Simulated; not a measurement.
**Be$_{2}$C: single-point calculation**

Be$_{2}$C (Fm-3m, 3 atoms in the cell), computed with DFT PBE, scalar-relativistic, plane waves, PAW, no spin polarisation.

The structure was made by a generator, so it may or may not be a known phase. Figures and captions count atoms from 1; the log counts them from 0 in places.

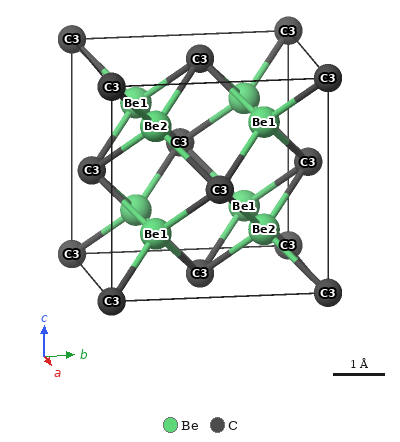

**Figure 1.** The structure as given in the input (ball-and-stick view of the cell 4 times as large as that of the calculation, set on its symmetry axes, seen slightly off an axis; atoms are numbered from 1 in the order of the input). An atom can appear more than once, as a periodic image. Near neighbours in the periodic cell (some may lie outside the picture): Be has 4 C at 1.89 Å; C has 8 Be at 1.89 Å.

The input:
```yaml
crystal:
  lattice:
    - [0.0, 2.1857036304, 2.1857036304]
    - [2.1857036304, 0.0, 2.1857036304]
    - [2.1857036304, 2.1857036304, 0.0]
  atoms:
    - { symbol: Be, position: [0.75, 0.75, 0.75] }
    - { symbol: Be, position: [0.25, 0.25, 0.25] }
    - { symbol: C, position: [0.0, 0.0, 0.0] }
basis:
  ecutwfc: 420
kpoints:
  mp_grid: { grid: [12, 12, 12] }
hamiltonian:
  xc: pbe
scf:
  occupations: { method: gaussian, width: 0.02 }
output:
  forces: true
  stress: true
  eigenvalues: true
```

Run on 1 thread of Intel Xeon @ 2.50GHz (Skylake/Cascade Lake), 189 GiB of memory available, shared host.

Launch command:
```bash
dft run input.yaml --threads 1 --pin off --max-ram 2560MiB --backend cpu --events-out ev --progress --plain --runs-dir out
```

The program's output:
```
Engine: dft, x86_64-unknown-linux-gnu
Pseudopotentials: kind: paw
Pseudopotential: Be, paw, valence charge 2, recommended cutoff 420 eV (normal), Be.paw
Pseudopotential: C, paw, valence charge 4, recommended cutoff 420 eV (normal), C.paw
Functional definition: PBE
  parameter kappa = 0.804
  parameter beta = 0.06672455060314922
  exchange = pbe_x(kappa = kappa, mu = beta*pi^2/3)
  correlation = pbe_c(beta = beta)
Crystal: 3 atoms, lattice volume = 20.884 Å³
Basis set: ecut = 420 eV, 411 PW (Γ), exchange–correlation on 48×48×48 points (8 copies of the dense FFT grid, shifted against one another)
Bands: 8, of which v1, the nominal top of the filled ones, is band 4 counted from 1 (3 counted from 0)
Symmetry: 48 space group operations
Space group: Fm-3m (ITA 225), of the structure as read, at distance tolerance 2.8e-5 Å
k-points: 72 of 1728
Non-local potential: Be, projectors of the file, l = 0: 2, l = 1: 2, l = 2: 1
Non-local potential: C, projectors of the file, l = 0: 2, l = 1: 2, l = 2: 1
PAW form: soft (Blöchl's): semilocal exchange-correlation on the pseudo side does not see the compensation charge
PAW one-centre angular grid: Be, 110 points (default); XC on 64 Gauss nodes
PAW one-centre angular grid: C, 110 points (default); XC on 64 Gauss nodes
Initial density: superposition of atomic densities (neutral atoms: chi_scale 0, normalization atom), corrected by the library's trained network
Initial wavefunctions: pseudopotential atomic-orbital guess
Functional: x = pbe(κ = 0.804, μ = 0.2195149727645171), c = pbe(β = 0.06672455060314922)
SCF iter   1: F=—  HF=-437.161141 eV  |F-HF|=—  |Δ(HF+E_count)|=         —  Δρ=6.65e-4  dr2=3.05e-5  ethr=1.77e-3  ⟨swp⟩=6.0  Hψ=4331  notcnv=0
preconditioner: auto → none  [insulator: Δε(μ)=1.154 eV  Ē_g=13.626 eV  σ=0.020 eV  W_gap=1.00  n_scr=0 (ndim 8)  ℏωp=23.0 eV  f_vac=0.000  D(μ)=0.00/eV (n_scr^D=0)  ε∞_Penn≈3.8]
SCF iter   2: F=—  HF=-437.161274 eV  |F-HF|=—  |Δ(HF+E_count)|=   1.33e-4  Δρ=3.35e-4  dr2=6.24e-6  ethr=3.82e-7  ⟨swp⟩=2.3  Hψ=1506  notcnv=0
SCF iter   3: F=—  HF=-437.161285 eV  |F-HF|=—  |Δ(HF+E_count)|=   1.09e-5  Δρ=5.01e-5  dr2=5.41e-7  ethr=7.80e-8  ⟨swp⟩=2.0  Hψ=856  notcnv=0
SCF iter   4: F=—  HF=-437.161285 eV  |F-HF|=—  |Δ(HF+E_count)|=   7.81e-8  Δρ=5.39e-5  dr2=6.83e-7  ethr=6.76e-9  ⟨swp⟩=2.0  Hψ=861  notcnv=0
iter 5 did not close the SCF: its close was put off for the readings that it lacked (scf_convergence_deferred on its scf_iter line)
SCF iter   5: F=-437.161285 eV  HF=-437.161285 eV  |F-HF|=2.23e-9  |Δ(HF+E_count)|=   2.15e-7  Δρ=4.43e-6  dr2=3.94e-9  ethr=6.76e-9  ⟨swp⟩=2.2  Hψ=811  notcnv=0
SCF iter   6: F=-437.161285 eV  HF=-437.161285 eV  |F-HF|=7.03e-11  |Δ(HF+E_count)|=  3.47e-10  Δρ=7.35e-7  dr2=1.13e-10  ethr=4.93e-11  ⟨swp⟩=1.2  Hψ=1732  notcnv=0
SCF 1 converged in 6 iterations: F = -437.161285 eV  dr2 = 1.13e-10
  greatest PAW one-centre occupation: 0.619 electrons in one spin orbital (limit 2), on the C atom at site 2 (counted from 0), in its partial waves of l = 0
```

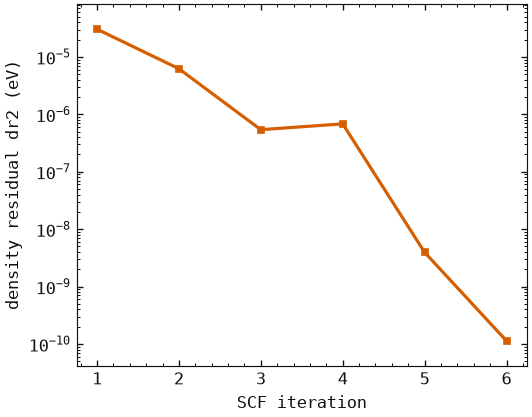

**Figure 2.** Convergence of the self-consistent field: density residual dr2 against the SCF iteration. The residual falls almost steadily, with no more than small rises.

```
SCF converged after 6 iterations
Free energy (F): -437.161285 eV
Harris-Foulkes:  -437.161285 eV  (|F-HF|=7.03e-11)
Internal energy: -437.161285 eV  (E = F + TS)
E sigma→0 (E₀):  -437.161285 eV
Fermi energy:    9.831735 eV
--- Per-component energies (eV) ---
  E_band       = 23.418421
  E_kinetic    = 133.646671
  E_local      = -88.761128  (includes V_loc(G=0)·N_el)
  E_nonlocal   = 35.027504
  E_hartree    = 27.817148
  E_xc         = -88.787914
  E_vxc        = -102.778822  (∫ρ·V_xc dr)
  E_paw        = -218.245792  (= ΣΔE_a)
  E_vpaw       = -9.350013  (= ΣTr[D̂ρ^β])
  E_aug_tail   = 0.000006  (compensation charges beyond the density's cutoff)
  E_ewald      = -237.857780
  E_smearing   = -0.000000  (= −TS)
  E_closure    = -0.000000  (closes the sum)
  Σ components = -437.161285   (vs F -437.161285, Δ=0.00e0)
--- Forces (eV/Å), atoms counted from 1 ---
  atom   1  Be    -0.00000000     0.00000000     0.00000000
  atom   2  Be    -0.00000000     0.00000000    -0.00000000
  atom   3  C     -0.00000000     0.00000000    -0.00000000
  max |Σ_I F_I| component: 9.25e-17 eV/Å
--- Stress (GPa, compression-positive) ---
       -5.678307       0.000000      -0.000000
        0.000000      -5.678307      -0.000000
        0.000000      -0.000000      -5.678307
  P = ⅓ Tr σ = -5.6783 GPa (-56.783 kbar)
--- Band table (eV; the first three rows and the last of 72) ---
  k-point 0: bands = ["-5.5674", "9.2532", "9.2532", "9.2532", "13.3338", "13.3338", "13.3338", "15.6814"]
  k-point 1: bands = ["-5.4585", "8.2950", "9.0399", "9.0399", "13.6457", "13.6457", "13.9365", "15.9645"]
  k-point 2: bands = ["-5.1347", "6.4515", "8.5821", "8.5821", "14.2788", "14.2788", "14.6942", "16.7745"]
  k-point 71: bands = ["-1.7272", "3.1648", "3.4588", "3.4588", "14.8947", "17.1712", "18.5476", "18.5476"]
```

Key numbers:

| quantity | value |
| --- | --- |
| outcome | converged |
| space group (tolerance 0.01 Å) | Fm-3m (225) |
| electrons treated | 8 |
| free energy | −437.1613 eV |
| Fermi energy | 9.832 eV |
| gap on the k-point mesh | 1.16 eV |
| pressure | −5.68 GPa |
| largest force (length of the vector) | under 0.001 eV/Å |
| wall time | 2.6 s |
| peak memory | 0.3 GiB |

The cell is under a tension of 5.7 GPa at this level, so it is not at its equilibrium volume.
